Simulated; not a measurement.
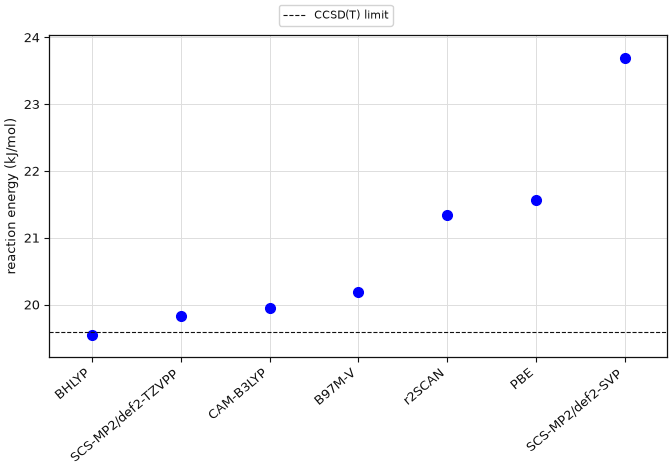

Electronic reaction energy of AlSiNH₅F (F[SiH2][NH][AlH2]) + BNH₄ (BN) → BSiNH₅F (BN[SiH2]F) + AlNH₄ ([NH2][AlH2]) (SMILES in brackets) at several levels (functionals in def2-TZVPP unless a basis is named), isolated molecules at PBE0-D4 triple-zeta geometries, minima by their frequencies, no zero-point or thermal terms. The line is frozen-core CCSD(T) at the basis limit (MP2 extrapolated from triple and quadruple zeta, plus CCSD(T) less MP2 in a smaller set). No dispersion term is added to BHLYP, CAM-B3LYP, r2SCAN and PBE. The distance of SCS-MP2/def2-TZVPP and SCS-MP2/def2-SVP to the limit includes basis error.

Question: What do zero-point energy and temperature add?

Answer: Zero-point change −1.4 kJ/mol; at 298.15 K and 1 bar the CCSD(T) limit plus thermal terms gives an enthalpy of reaction of 17.8 and a free energy of 17.7 kJ/mol (harmonic PBE0-D4 modes, ideal gas).

Question: Give the values.

Answer:
| level | kJ/mol | less CCSD(T) limit |
| --- | --- | --- |
| BHLYP | 19.5 | 0.0 |
| SCS-MP2/def2-TZVPP | 19.8 | 0.2 |
| CAM-B3LYP | 19.9 | 0.4 |
| B97M-V | 20.2 | 0.6 |
| r2SCAN | 21.3 | 1.8 |
| PBE | 21.6 | 2.0 |
| SCS-MP2/def2-SVP | 23.7 | 4.1 |
| CCSD(T) limit | 19.6 | 0.0 |

Note: one conformer of each flexible molecule.
